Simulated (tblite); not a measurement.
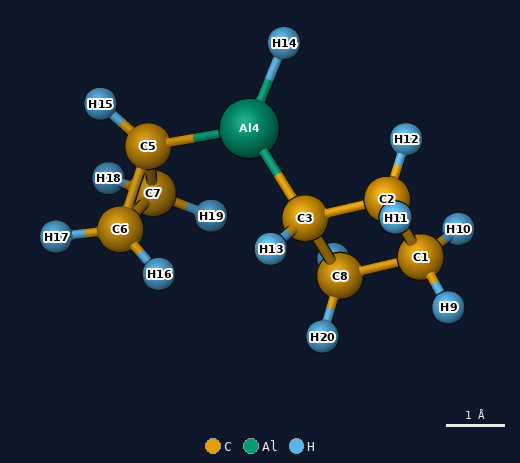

This is the input geometry for a relaxation of C$_{7}$H$_{13}$Al. The picture is a ball-and-stick view, seen at a tilt.

All numbers below come from tblite 0.8.0, GFN2-xTB geometry optimisation, gas phase.

```xyz
21

C    -2.6887    0.6964   -0.0005
C    -2.4303   -0.7636    0.2900
C    -0.9524   -0.4437    0.5790
Al    0.3542   -1.3289   -0.6674
C     2.2929   -0.8221   -0.5978
C     2.6487    0.2480    0.4132
C     2.6160    0.5975   -1.0642
C    -1.2284    1.0324    0.2674
H    -3.3754    1.1642    0.7437
H    -2.9941    0.8705   -1.0541
H    -2.9631   -1.1222    1.2072
H    -2.5925   -1.4180   -0.5885
H    -0.7098   -0.5866    1.6577
H    -0.1399   -2.4628   -1.6773
H     3.1130   -1.5370   -0.7803
H     1.8112    0.6866    1.0092
H     3.6824    0.1727    0.8327
H     3.6176    0.7094   -1.5207
H     1.7486    1.2287   -1.3464
H    -1.0951    1.6844    1.1577
H    -0.7240    1.4112   -0.6436
```

Q: What does the optimiser find from here?

A: The atom that moves furthest after the best rigid fit is H9 (1.08 Å). Largest moves by element: H 1.08 Å, C 0.43 Å, Al 0.22 Å. Among the contacts that change: Al4–H14 1.597 → 1.550 Å, C6–C7 1.519 → 1.485 Å, C6–H16 1.118 → 1.084 Å, C1–H9 1.115 → 1.089 Å. Bond angles that change, for instance: C2–C3–Al4 114.6° → 104.7°, H18–C7–H19 123.1° → 113.2°, H16–C6–H17 121.3° → 113.6°. Among other motions, torsion angles change about C3–C8 by about 25°, C1–C8 by about 25°, C1–C2 by about 25°. After 134 geometry steps the energy has fallen by 0.417 eV.

Step by step:

```csv
step,"E − E(0), eV"
0,0.0000
1,-0.1668
2,-0.2748
3,-0.3136
4,-0.3370
5,-0.3519
6,-0.3588
7,-0.3614
8,-0.3629
9,-0.3637
10,-0.3641
17,-0.3674
23,-0.3712
30,-0.3747
36,-0.3774
43,-0.3785
49,-0.3794
56,-0.3833
62,-0.3843
69,-0.3849
75,-0.3857
82,-0.3893
88,-0.3977
95,-0.4020
101,-0.4043
108,-0.4087
114,-0.4106
121,-0.4130
127,-0.4164
134,-0.4173
```

The structure at the end:

```xyz
21

C    -2.5008    0.5293   -0.3544
C    -2.3930   -0.7821    0.4263
C    -0.9655   -0.3544    0.8501
Al    0.2475   -1.2042   -0.5140
C     2.1476   -0.7242   -0.8106
C     2.8312    0.0606    0.2995
C     2.5797    0.7179   -1.0081
C    -1.3525    1.1006    0.4778
H    -3.4529    1.0570   -0.3255
H    -2.1953    0.3881   -1.3954
H    -3.0948   -0.8391    1.2574
H    -2.4745   -1.6979   -0.1722
H    -0.7632   -0.4828    1.9217
H    -0.4263   -2.2788   -1.4048
H     2.8151   -1.4331   -1.3085
H     2.2263    0.3774    1.1418
H     3.8474   -0.1907    0.5677
H     3.4226    0.9118   -1.6569
H     1.8204    1.4881   -1.0541
H    -1.7119    1.6690    1.3366
H    -0.6160    1.7045   -0.0573
```

The end point in the same view:

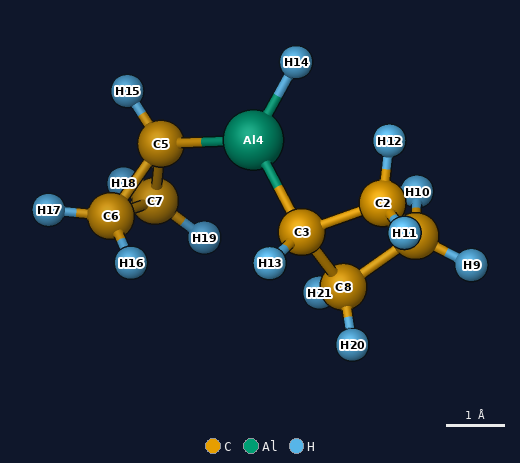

The GFN2-xTB geometry optimisation behind this (21 atoms in its input) took 0.69 s (wall time) on one thread of AMD EPYC 9R45, with a peak memory of 0.18 GiB. The host was shared, so the time is rough.
